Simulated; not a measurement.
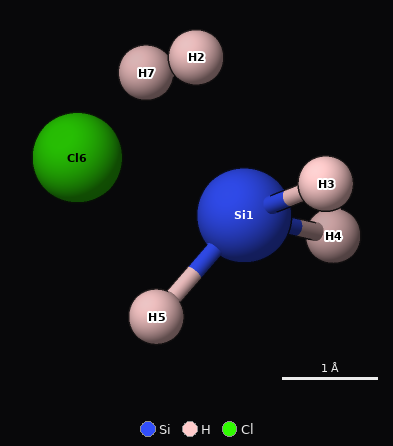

Figure 1. The starting structure (ball-and-stick view, seen at a tilt; atoms are numbered from 1 in the order of the input).

# Molecular dynamics, with input and output: SiH5Cl (part 1 of 3)

SiH5Cl, computed with RKS B3LYP-D4/cc-pVDZ.

It belongs to a series of runs on one base structure; here: dynamics from the highest image of the converged band. Figures and captions count atoms from 1; the log counts them from 0 in places.

## What the program printed
```
Engine: dft, x86_64-unknown-linux-gnu
Functional definition: B3LYP
  parameter a0 = 0.2
  parameter ax = 0.72
  parameter ac = 0.81
  exchange = (1 - a0 - ax)*slater_x + ax*b88_x + a0*exact_x
  correlation = (1 - ac)*vwn_rpa_c + ac*lyp_c
685 factors; integrals over basis functions are off by at most 5.7e-4 eV
mean field evaluation 1: about -20480.1718 eV, gradient 1.5e1 eV
mean field evaluation 2: about -20479.8301 eV, gradient 1.8e1 eV
mean field evaluation 4: about -20480.8346 eV, gradient 3.9e-1 eV
mean field evaluation 8: about -20480.8335 eV, gradient 2.2e-3 eV
mean field -20480.83353331 eV, -752.6567499416 hartree, gradient 5.1e-5 eV, S^2 0.000000; 0 other end points of the search recorded, 0 dependent functions left out
the calculation of the forces begins
reference -20480.83375154 eV, -752.6567579613 hartree; 18, 18 occupied and 43, 43 virtual orbitals, 685 factors
md step     0: t =     0.00 fs  T =   100.0 K  F+E_penalty+E_count = -20481.01094364 eV  E_kin = 0.064630 eV  conserved = -20480.94631364 eV  (22 SCF iters)
these checks for a lower state are left out or cut short: starts, cluster_reference, orbital_swaps, neighbouring_geometries, increment
685 factors; integrals over basis functions are off by at most 5.8e-4 eV
mean field evaluation 16: about -20480.8327 eV, gradient 3.2e-4 eV
mean field -20480.83270536 eV, -752.6567195150 hartree, gradient 7.1e-6 eV, S^2 0.000000; 0 other end points of the search recorded, 0 dependent functions left out
the calculation of the forces begins
reference -20480.83292358 eV, -752.6567275344 hartree; 18, 18 occupied and 43, 43 virtual orbitals, 685 factors
md step     1: t =     0.50 fs  T =    98.9 K  F+E_penalty+E_count = -20481.01022202 eV  E_kin = 0.063912 eV  conserved = -20480.94631005 eV  (21 SCF iters)
[... from here on the SCF iterations and repeated set-up lines of each step are left out, up to the last step ...]
md step     2: t =     1.00 fs  T =    95.7 K  F+E_penalty+E_count = -20481.00813512 eV  E_kin = 0.061838 eV  conserved = -20480.94629705 eV  (21 SCF iters)
md step     3: t =     1.50 fs  T =    90.7 K  F+E_penalty+E_count = -20481.00489363 eV  E_kin = 0.058617 eV  conserved = -20480.94627632 eV  (21 SCF iters)
md step     4: t =     2.00 fs  T =    84.4 K  F+E_penalty+E_count = -20481.00082973 eV  E_kin = 0.054579 eV  conserved = -20480.94625070 eV  (21 SCF iters)
md step     5: t =     2.50 fs  T =    77.6 K  F+E_penalty+E_count = -20480.99635154 eV  E_kin = 0.050128 eV  conserved = -20480.94622397 eV  (21 SCF iters)
md step     6: t =     3.00 fs  T =    70.7 K  F+E_penalty+E_count = -20480.99188346 eV  E_kin = 0.045683 eV  conserved = -20480.94620015 eV  (21 SCF iters)
md step     7: t =     3.50 fs  T =    64.4 K  F+E_penalty+E_count = -20480.98780337 eV  E_kin = 0.041621 eV  conserved = -20480.94618279 eV  (21 SCF iters)
md step     8: t =     4.00 fs  T =    59.1 K  F+E_penalty+E_count = -20480.98438858 eV  E_kin = 0.038215 eV  conserved = -20480.94617338 eV  (21 SCF iters)
md step     9: t =     4.50 fs  T =    55.1 K  F+E_penalty+E_count = -20480.98178600 eV  E_kin = 0.035613 eV  conserved = -20480.94617272 eV  (21 SCF iters)
md step    10: t =     5.00 fs  T =    52.3 K  F+E_penalty+E_count = -20480.98000714 eV  E_kin = 0.033828 eV  conserved = -20480.94617890 eV  (20 SCF iters)
md step    11: t =     5.50 fs  T =    50.7 K  F+E_penalty+E_count = -20480.97895541 eV  E_kin = 0.032767 eV  conserved = -20480.94618878 eV  (20 SCF iters)
md step    12: t =     6.00 fs  T =    49.9 K  F+E_penalty+E_count = -20480.97847481 eV  E_kin = 0.032276 eV  conserved = -20480.94619853 eV  (20 SCF iters)
md step    13: t =     6.50 fs  T =    49.8 K  F+E_penalty+E_count = -20480.97841011 eV  E_kin = 0.032206 eV  conserved = -20480.94620445 eV  (20 SCF iters)
md step    14: t =     7.00 fs  T =    50.2 K  F+E_penalty+E_count = -20480.97866506 eV  E_kin = 0.032461 eV  conserved = -20480.94620360 eV  (20 SCF iters)
md step    15: t =     7.50 fs  T =    51.1 K  F+E_penalty+E_count = -20480.97924796 eV  E_kin = 0.033053 eV  conserved = -20480.94619461 eV  (20 SCF iters)
md step    16: t =     8.00 fs  T =    52.8 K  F+E_penalty+E_count = -20480.98029630 eV  E_kin = 0.034119 eV  conserved = -20480.94617733 eV  (20 SCF iters)
md step    17: t =     8.50 fs  T =    55.6 K  F+E_penalty+E_count = -20480.98208005 eV  E_kin = 0.035927 eV  conserved = -20480.94615262 eV  (20 SCF iters)
md step    18: t =     9.00 fs  T =    60.1 K  F+E_penalty+E_count = -20480.98498642 eV  E_kin = 0.038864 eV  conserved = -20480.94612243 eV  (20 SCF iters)
md step    19: t =     9.50 fs  T =    67.2 K  F+E_penalty+E_count = -20480.98949075 eV  E_kin = 0.043402 eV  conserved = -20480.94608896 eV  (21 SCF iters)
md step    20: t =    10.00 fs  T =    77.5 K  F+E_penalty+E_count = -20480.99612198 eV  E_kin = 0.050068 eV  conserved = -20480.94605438 eV  (22 SCF iters)
md step    21: t =    10.50 fs  T =    91.9 K  F+E_penalty+E_count = -20481.00542906 eV  E_kin = 0.059409 eV  conserved = -20480.94602042 eV  (21 SCF iters)
md step    22: t =    11.00 fs  T =   111.4 K  F+E_penalty+E_count = -20481.01795381 eV  E_kin = 0.071966 eV  conserved = -20480.94598827 eV  (22 SCF iters)
md step    23: t =    11.50 fs  T =   136.6 K  F+E_penalty+E_count = -20481.03421333 eV  E_kin = 0.088255 eV  conserved = -20480.94595864 eV  (22 SCF iters)
md step    24: t =    12.00 fs  T =   168.3 K  F+E_penalty+E_count = -20481.05469208 eV  E_kin = 0.108760 eV  conserved = -20480.94593174 eV  (22 SCF iters)
md step    25: t =    12.50 fs  T =   207.2 K  F+E_penalty+E_count = -20481.07984134 eV  E_kin = 0.133933 eV  conserved = -20480.94590812 eV  (22 SCF iters)
md step    26: t =    13.00 fs  T =   254.0 K  F+E_penalty+E_count = -20481.11007863 eV  E_kin = 0.164189 eV  conserved = -20480.94588990 eV  (22 SCF iters)
md step    27: t =    13.50 fs  T =   309.3 K  F+E_penalty+E_count = -20481.14577156 eV  E_kin = 0.199890 eV  conserved = -20480.94588114 eV  (22 SCF iters, 3 dispersion substeps)
md step    28: t =    14.00 fs  T =   373.4 K  F+E_penalty+E_count = -20481.18719072 eV  E_kin = 0.241301 eV  conserved = -20480.94588995 eV  (22 SCF iters, 3 dispersion substeps)
md step    29: t =    14.50 fs  T =   446.3 K  F+E_penalty+E_count = -20481.23439499 eV  E_kin = 0.288462 eV  conserved = -20480.94593295 eV  (21 SCF iters, 3 dispersion substeps)
md step    30: t =    15.00 fs  T =   527.6 K  F+E_penalty+E_count = -20481.28700945 eV  E_kin = 0.340971 eV  conserved = -20480.94603809 eV  (21 SCF iters, 3 dispersion substeps)
md step    31: t =    15.50 fs  T =   615.2 K  F+E_penalty+E_count = -20481.34384854 eV  E_kin = 0.397601 eV  conserved = -20480.94624749 eV  (21 SCF iters, 3 dispersion substeps)
md step    32: t =    16.00 fs  T =   705.2 K  F+E_penalty+E_count = -20481.40235618 eV  E_kin = 0.455743 eV  conserved = -20480.94661310 eV  (21 SCF iters, 3 dispersion substeps)
md step    33: t =    16.50 fs  T =   790.3 K  F+E_penalty+E_count = -20481.45792713 eV  E_kin = 0.510746 eV  conserved = -20480.94718142 eV  (21 SCF iters, 3 dispersion substeps)
md step    34: t =    17.00 fs  T =   859.4 K  F+E_penalty+E_count = -20481.50337233 eV  E_kin = 0.555422 eV  conserved = -20480.94795082 eV  (21 SCF iters, 3 dispersion substeps)
md step    35: t =    17.50 fs  T =   898.0 K  F+E_penalty+E_count = -20481.52917560 eV  E_kin = 0.580381 eV  conserved = -20480.94879446 eV  (21 SCF iters, 3 dispersion substeps)
md step    36: t =    18.00 fs  T =   891.6 K  F+E_penalty+E_count = -20481.52563292 eV  E_kin = 0.576252 eV  conserved = -20480.94938046 eV  (21 SCF iters, 3 dispersion substeps)
md step    37: t =    18.50 fs  T =   833.5 K  F+E_penalty+E_count = -20481.48789001 eV  E_kin = 0.538696 eV  conserved = -20480.94919430 eV  (21 SCF iters, 3 dispersion substeps)
md step    38: t =    19.00 fs  T =   735.5 K  F+E_penalty+E_count = -20481.42318876 eV  E_kin = 0.475344 eV  conserved = -20480.94784522 eV  (21 SCF iters, 3 dispersion substeps)
md step    39: t =    19.50 fs  T =   634.3 K  F+E_penalty+E_count = -20481.35559908 eV  E_kin = 0.409965 eV  conserved = -20480.94563421 eV  (21 SCF iters, 3 dispersion substeps)
md step    40: t =    20.00 fs  T =   582.7 K  F+E_penalty+E_count = -20481.32040589 eV  E_kin = 0.376614 eV  conserved = -20480.94379168 eV  (20 SCF iters, 3 dispersion substeps)
md step    41: t =    20.50 fs  T =   622.2 K  F+E_penalty+E_count = -20481.34577922 eV  E_kin = 0.402131 eV  conserved = -20480.94364847 eV  (21 SCF iters, 3 dispersion substeps)
md step    42: t =    21.00 fs  T =   755.9 K  F+E_penalty+E_count = -20481.43389129 eV  E_kin = 0.488566 eV  conserved = -20480.94532567 eV  (22 SCF iters, 3 dispersion substeps)
md step    43: t =    21.50 fs  T =   946.4 K  F+E_penalty+E_count = -20481.55926906 eV  E_kin = 0.611633 eV  conserved = -20480.94763583 eV  (22 SCF iters, 3 dispersion substeps)
md step    44: t =    22.00 fs  T =  1139.4 K  F+E_penalty+E_count = -20481.68571988 eV  E_kin = 0.736414 eV  conserved = -20480.94930577 eV  (21 SCF iters, 3 dispersion substeps)
md step    45: t =    22.50 fs  T =  1292.6 K  F+E_penalty+E_count = -20481.78526678 eV  E_kin = 0.835381 eV  conserved = -20480.94988623 eV  (21 SCF iters, 3 dispersion substeps)
md step    46: t =    23.00 fs  T =  1386.7 K  F+E_penalty+E_count = -20481.84587827 eV  E_kin = 0.896254 eV  conserved = -20480.94962408 eV  (21 SCF iters, 3 dispersion substeps)
md step    47: t =    23.50 fs  T =  1423.2 K  F+E_penalty+E_count = -20481.86877687 eV  E_kin = 0.919825 eV  conserved = -20480.94895219 eV  (21 SCF iters, 3 dispersion substeps)
md step    48: t =    24.00 fs  T =  1414.4 K  F+E_penalty+E_count = -20481.86231570 eV  E_kin = 0.914129 eV  conserved = -20480.94818695 eV  (21 SCF iters, 3 dispersion substeps)
md step    49: t =    24.50 fs  T =  1376.5 K  F+E_penalty+E_count = -20481.83710144 eV  E_kin = 0.889618 eV  conserved = -20480.94748301 eV  (22 SCF iters, 3 dispersion substeps)
md step    50: t =    25.00 fs  T =  1325.2 K  F+E_penalty+E_count = -20481.80339116 eV  E_kin = 0.856503 eV  conserved = -20480.94688831 eV  (22 SCF iters, 3 dispersion substeps)
md step    51: t =    25.50 fs  T =  1274.5 K  F+E_penalty+E_count = -20481.77011771 eV  E_kin = 0.823714 eV  conserved = -20480.94640365 eV  (23 SCF iters, 3 dispersion substeps)
md step    52: t =    26.00 fs  T =  1235.8 K  F+E_penalty+E_count = -20481.74470017 eV  E_kin = 0.798682 eV  conserved = -20480.94601816 eV  (23 SCF iters, 3 dispersion substeps)
md step    53: t =    26.50 fs  T =  1218.3 K  F+E_penalty+E_count = -20481.73308956 eV  E_kin = 0.787361 eV  conserved = -20480.94572831 eV  (22 SCF iters, 3 dispersion substeps)
md step    54: t =    27.00 fs  T =  1228.9 K  F+E_penalty+E_count = -20481.73975649 eV  E_kin = 0.794210 eV  conserved = -20480.94554601 eV  (23 SCF iters, 3 dispersion substeps)
md step    55: t =    27.50 fs  T =  1271.8 K  F+E_penalty+E_count = -20481.76747653 eV  E_kin = 0.821974 eV  conserved = -20480.94550280 eV  (21 SCF iters, 3 dispersion substeps)
md step    56: t =    28.00 fs  T =  1348.0 K  F+E_penalty+E_count = -20481.81683979 eV  E_kin = 0.871187 eV  conserved = -20480.94565232 eV  (22 SCF iters, 3 dispersion substeps)
md step    57: t =    28.50 fs  T =  1453.5 K  F+E_penalty+E_count = -20481.88547347 eV  E_kin = 0.939410 eV  conserved = -20480.94606375 eV  (21 SCF iters, 3 dispersion substeps)
md step    58: t =    29.00 fs  T =  1578.7 K  F+E_penalty+E_count = -20481.96709901 eV  E_kin = 1.020300 eV  conserved = -20480.94679925 eV  (22 SCF iters, 3 dispersion substeps)
md step    59: t =    29.50 fs  T =  1706.6 K  F+E_penalty+E_count = -20482.05080564 eV  E_kin = 1.102949 eV  conserved = -20480.94785678 eV  (22 SCF iters, 3 dispersion substeps)
md step    60: t =    30.00 fs  T =  1813.9 K  F+E_penalty+E_count = -20482.12139590 eV  E_kin = 1.172317 eV  conserved = -20480.94907902 eV  (21 SCF iters, 3 dispersion substeps)
md step    61: t =    30.50 fs  T =  1875.5 K  F+E_penalty+E_count = -20482.16217195 eV  E_kin = 1.212126 eV  conserved = -20480.95004631 eV  (21 SCF iters, 3 dispersion substeps)
md step    62: t =    31.00 fs  T =  1874.4 K  F+E_penalty+E_count = -20482.16152452 eV  E_kin = 1.211436 eV  conserved = -20480.95008889 eV  (22 SCF iters, 3 dispersion substeps)
md step    63: t =    31.50 fs  T =  1816.5 K  F+E_penalty+E_count = -20482.12264549 eV  E_kin = 1.173983 eV  conserved = -20480.94866288 eV  (21 SCF iters, 3 dispersion substeps)
md step    64: t =    32.00 fs  T =  1739.5 K  F+E_penalty+E_count = -20482.07037972 eV  E_kin = 1.124256 eV  conserved = -20480.94612376 eV  (21 SCF iters, 3 dispersion substeps)
md step    65: t =    32.50 fs  T =  1702.5 K  F+E_penalty+E_count = -20482.04445245 eV  E_kin = 1.100353 eV  conserved = -20480.94409928 eV  (21 SCF iters, 3 dispersion substeps)
md step    66: t =    33.00 fs  T =  1749.9 K  F+E_penalty+E_count = -20482.07529633 eV  E_kin = 1.130976 eV  conserved = -20480.94432083 eV  (21 SCF iters, 3 dispersion substeps)
md step    67: t =    33.50 fs  T =  1876.7 K  F+E_penalty+E_count = -20482.15966168 eV  E_kin = 1.212909 eV  conserved = -20480.94675219 eV  (21 SCF iters, 3 dispersion substeps)
md step    68: t =    34.00 fs  T =  2029.4 K  F+E_penalty+E_count = -20482.26121694 eV  E_kin = 1.311627 eV  conserved = -20480.94958973 eV  (21 SCF iters, 3 dispersion substeps)
md step    69: t =    34.50 fs  T =  2142.9 K  F+E_penalty+E_count = -20482.33611948 eV  E_kin = 1.384980 eV  conserved = -20480.95113950 eV  (21 SCF iters, 3 dispersion substeps)
md step    70: t =    35.00 fs  T =  2177.4 K  F+E_penalty+E_count = -20482.35823712 eV  E_kin = 1.407236 eV  conserved = -20480.95100124 eV  (21 SCF iters, 3 dispersion substeps)
md step    71: t =    35.50 fs  T =  2130.3 K  F+E_penalty+E_count = -20482.32656544 eV  E_kin = 1.376841 eV  conserved = -20480.94972413 eV  (21 SCF iters, 3 dispersion substeps)
md step    72: t =    36.00 fs  T =  2027.1 K  F+E_penalty+E_count = -20482.25818894 eV  E_kin = 1.310130 eV  conserved = -20480.94805903 eV  (21 SCF iters, 3 dispersion substeps)
md step    73: t =    36.50 fs  T =  1904.2 K  F+E_penalty+E_count = -20482.17722930 eV  E_kin = 1.230659 eV  conserved = -20480.94657061 eV  (22 SCF iters, 3 dispersion substeps)
md step    74: t =    37.00 fs  T =  1795.5 K  F+E_penalty+E_count = -20482.10599525 eV  E_kin = 1.160429 eV  conserved = -20480.94556666 eV  (22 SCF iters, 3 dispersion substeps)
md step    75: t =    37.50 fs  T =  1724.8 K  F+E_penalty+E_count = -20482.05989768 eV  E_kin = 1.114768 eV  conserved = -20480.94512987 eV  (22 SCF iters, 3 dispersion substeps)
md step    76: t =    38.00 fs  T =  1703.1 K  F+E_penalty+E_count = -20482.04585878 eV  E_kin = 1.100687 eV  conserved = -20480.94517179 eV  (22 SCF iters, 3 dispersion substeps)
md step    77: t =    38.50 fs  T =  1729.7 K  F+E_penalty+E_count = -20482.06340610 eV  E_kin = 1.117892 eV  conserved = -20480.94551371 eV  (23 SCF iters, 3 dispersion substeps)
md step    78: t =    39.00 fs  T =  1796.8 K  F+E_penalty+E_count = -20482.10722981 eV  E_kin = 1.161249 eV  conserved = -20480.94598101 eV  (22 SCF iters, 3 dispersion substeps)
md step    79: t =    39.50 fs  T =  1892.8 K  F+E_penalty+E_count = -20482.16979216 eV  E_kin = 1.223319 eV  conserved = -20480.94647288 eV  (23 SCF iters, 3 dispersion substeps)
md step    80: t =    40.00 fs  T =  2005.2 K  F+E_penalty+E_count = -20482.24291986 eV  E_kin = 1.295936 eV  conserved = -20480.94698366 eV  (22 SCF iters, 3 dispersion substeps)
md step    81: t =    40.50 fs  T =  2120.5 K  F+E_penalty+E_count = -20482.31803656 eV  E_kin = 1.370458 eV  conserved = -20480.94757905 eV  (22 SCF iters, 3 dispersion substeps)
md step    82: t =    41.00 fs  T =  2223.5 K  F+E_penalty+E_count = -20482.38541022 eV  E_kin = 1.437078 eV  conserved = -20480.94833218 eV  (22 SCF iters, 3 dispersion substeps)
md step    83: t =    41.50 fs  T =  2296.3 K  F+E_penalty+E_count = -20482.43336250 eV  E_kin = 1.484129 eV  conserved = -20480.94923323 eV  (21 SCF iters, 3 dispersion substeps)
md step    84: t =    42.00 fs  T =  2319.0 K  F+E_penalty+E_count = -20482.44881814 eV  E_kin = 1.498743 eV  conserved = -20480.95007537 eV  (21 SCF iters, 3 dispersion substeps)
md step    85: t =    42.50 fs  T =  2275.2 K  F+E_penalty+E_count = -20482.42081838 eV  E_kin = 1.470443 eV  conserved = -20480.95037518 eV  (22 SCF iters, 3 dispersion substeps)
md step    86: t =    43.00 fs  T =  2163.7 K  F+E_penalty+E_count = -20482.34788003 eV  E_kin = 1.398385 eV  conserved = -20480.94949541 eV  (21 SCF iters, 3 dispersion substeps)
md step    87: t =    43.50 fs  T =  2010.9 K  F+E_penalty+E_count = -20482.24682024 eV  E_kin = 1.299626 eV  conserved = -20480.94719381 eV  (21 SCF iters, 3 dispersion substeps)
md step    88: t =    44.00 fs  T =  1873.0 K  F+E_penalty+E_count = -20482.15486211 eV  E_kin = 1.210508 eV  conserved = -20480.94435444 eV  (26 SCF iters, 3 dispersion substeps)
md step    89: t =    44.50 fs  T =  1814.3 K  F+E_penalty+E_count = -20482.11539909 eV  E_kin = 1.172558 eV  conserved = -20480.94284062 eV  (25 SCF iters, 3 dispersion substeps)
md step    90: t =    45.00 fs  T =  1867.8 K  F+E_penalty+E_count = -20482.15100321 eV  E_kin = 1.207156 eV  conserved = -20480.94384687 eV  (25 SCF iters, 3 dispersion substeps)
md step    91: t =    45.50 fs  T =  2011.7 K  F+E_penalty+E_count = -20482.24669689 eV  E_kin = 1.300136 eV  conserved = -20480.94656093 eV  (25 SCF iters, 3 dispersion substeps)
md step    92: t =    46.00 fs  T =  2185.1 K  F+E_penalty+E_count = -20482.36129318 eV  E_kin = 1.412205 eV  conserved = -20480.94908782 eV  (25 SCF iters, 3 dispersion substeps)
md step    93: t =    46.50 fs  T =  2327.6 K  F+E_penalty+E_count = -20482.45456940 eV  E_kin = 1.504309 eV  conserved = -20480.95026060 eV  (25 SCF iters, 3 dispersion substeps)
md step    94: t =    47.00 fs  T =  2406.4 K  F+E_penalty+E_count = -20482.50535797 eV  E_kin = 1.555225 eV  conserved = -20480.95013331 eV  (25 SCF iters, 3 dispersion substeps)
md step    95: t =    47.50 fs  T =  2418.4 K  F+E_penalty+E_count = -20482.51230606 eV  E_kin = 1.562980 eV  conserved = -20480.94932609 eV  (25 SCF iters, 3 dispersion substeps)
md step    96: t =    48.00 fs  T =  2378.3 K  F+E_penalty+E_count = -20482.48549547 eV  E_kin = 1.537103 eV  conserved = -20480.94839281 eV  (26 SCF iters, 3 dispersion substeps)
md step    97: t =    48.50 fs  T =  2306.3 K  F+E_penalty+E_count = -20482.43817273 eV  E_kin = 1.490559 eV  conserved = -20480.94761408 eV  (26 SCF iters, 3 dispersion substeps)
md step    98: t =    49.00 fs  T =  2220.5 K  F+E_penalty+E_count = -20482.38216271 eV  E_kin = 1.435115 eV  conserved = -20480.94704772 eV  (27 SCF iters, 3 dispersion substeps)
md step    99: t =    49.50 fs  T =  2135.2 K  F+E_penalty+E_count = -20482.32660211 eV  E_kin = 1.379968 eV  conserved = -20480.94663445 eV  (26 SCF iters, 3 dispersion substeps)
md step   100: t =    50.00 fs  T =  2061.4 K  F+E_penalty+E_count = -20482.27853726 eV  E_kin = 1.332254 eV  conserved = -20480.94628302 eV  (23 SCF iters, 3 dispersion substeps)
md step   101: t =    50.50 fs  T =  2008.6 K  F+E_penalty+E_count = -20482.24408065 eV  E_kin = 1.298147 eV  conserved = -20480.94593374 eV  (26 SCF iters, 3 dispersion substeps)
md step   102: t =    51.00 fs  T =  1986.0 K  F+E_penalty+E_count = -20482.22914101 eV  E_kin = 1.283535 eV  conserved = -20480.94560630 eV  (26 SCF iters, 3 dispersion substeps)
md step   103: t =    51.50 fs  T =  2001.6 K  F+E_penalty+E_count = -20482.23902232 eV  E_kin = 1.293607 eV  conserved = -20480.94541568 eV  (26 SCF iters, 3 dispersion substeps)
md step   104: t =    52.00 fs  T =  2059.6 K  F+E_penalty+E_count = -20482.27663919 eV  E_kin = 1.331090 eV  conserved = -20480.94554924 eV  (27 SCF iters, 3 dispersion substeps)
md step   105: t =    52.50 fs  T =  2156.3 K  F+E_penalty+E_count = -20482.33977147 eV  E_kin = 1.393587 eV  conserved = -20480.94618447 eV  (27 SCF iters, 3 dispersion substeps)
md step   106: t =    53.00 fs  T =  2276.4 K  F+E_penalty+E_count = -20482.41859698 eV  E_kin = 1.471223 eV  conserved = -20480.94737438 eV  (27 SCF iters, 3 dispersion substeps)
md step   107: t =    53.50 fs  T =  2392.5 K  F+E_penalty+E_count = -20482.49522814 eV  E_kin = 1.546293 eV  conserved = -20480.94893521 eV  (25 SCF iters, 3 dispersion substeps)
md step   108: t =    54.00 fs  T =  2470.2 K  F+E_penalty+E_count = -20482.54689724 eV  E_kin = 1.596520 eV  conserved = -20480.95037740 eV  (26 SCF iters, 3 dispersion substeps)
md step   109: t =    54.50 fs  T =  2479.9 K  F+E_penalty+E_count = -20482.55368167 eV  E_kin = 1.602733 eV  conserved = -20480.95094851 eV  (21 SCF iters, 3 dispersion substeps)
```

The B3LYP-D4/cc-pVDZ dynamics run behind this (7 atoms in its input) took 3.1 min of wall time on one thread of Intel Xeon 6975P-C (Granite Rapids), with a peak memory of 0.13 GiB. Command: `dft run input.yaml --threads 1 --pin off --max-ram 2048MiB --backend cpu --events-out ev --progress --plain --runs-dir out`. The host was shared, and the program was a development build.
